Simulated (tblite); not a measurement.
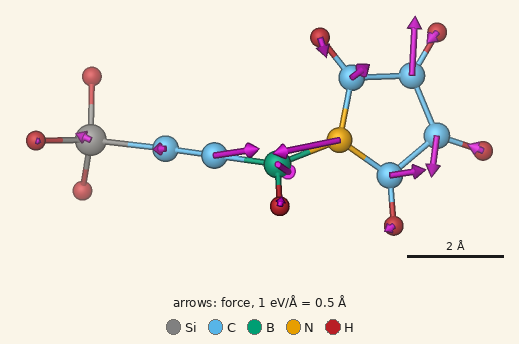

Starting geometry of C6H8BNSi with the computed forces as purple arrows. A ball-and-stick model, seen at a tilt.

All numbers below come from tblite 0.8.0, GFN2-xTB geometry optimisation, gas phase. 

**What follows when this structure is relaxed?**

It isn't relaxed: the largest force vector, on the N atom, is 3.26 eV/Å. The final displacements have little in common with the starting forces (cosine between the two patterns 0.08). After 87 geometry steps the energy has fallen by 0.781 eV. An H atom moves most after the best rigid fit: 1.61 Å. Largest moves by element: H 1.61 Å, C 0.85 Å, B 0.80 Å, Si 0.45 Å, N 0.37 Å. Among the contacts that change: B–N 1.535 → 1.418 Å, C–C 1.375 → 1.425 Å, B–C 1.552 → 1.509 Å, C–C 1.393 → 1.356 Å. Among the angles between lasting bonds that change: N–C–H 127.0° → 120.1°, N–C–H 126.3° → 120.5°, C–C–H 124.5° → 130.0°. Among other motions, torsion angles change about B–N by about 50°. The run took 0.54 s on 1 thread of Arm Neoverse V2, on a shared host.
